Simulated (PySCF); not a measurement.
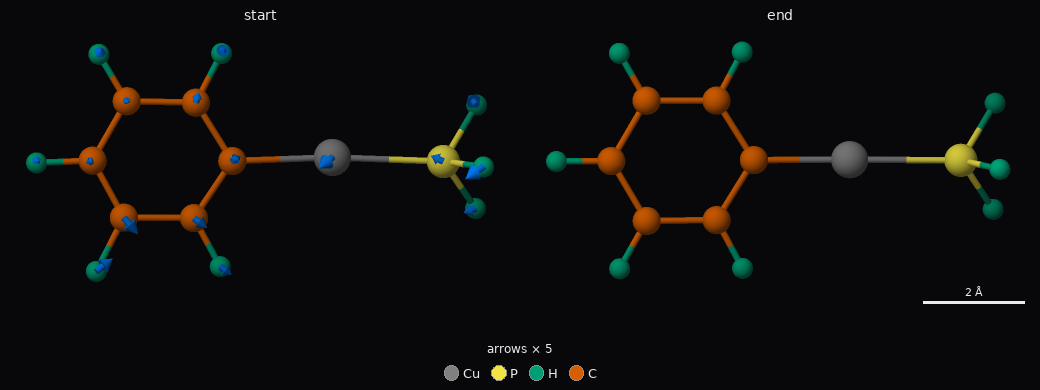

The structure of C₆H₈CuP before (left) and after (right) a relaxation, at one scale. The blue arrows give the displacements, magnified 5 times.

Style: ball-and-stick. Shown face on.

The start comes from GFN2-xTB. Its atoms were then displaced at random by about 0.03 Å.

Computed with PBE0-D3(BJ)/def2-SVP geometry optimisation, gas phase (PySCF). 

### Describe what moved and what it gained.

After 9 geometry steps the energy has fallen by 0.690 eV. The atom that moves furthest after the best rigid fit is an H atom (0.10 Å). By element the largest moves are H 0.10 Å, C 0.09 Å, Cu 0.09 Å, P 0.05 Å. Some distances before and after: C–H 1.204 → 1.094 Å, C–Cu 2.005 → 1.912 Å, C–C 1.302 → 1.394 Å, C–C 1.371 → 1.409 Å. Among the angles between lasting bonds that change: H–P–H 92.7° → 97.7°, P–Cu–C 174.4° → 179.3°, C–C–H 124.1° → 119.9°. Cost: 2.7 min on 1 thread of Arm Neoverse V2, with other jobs on the host.
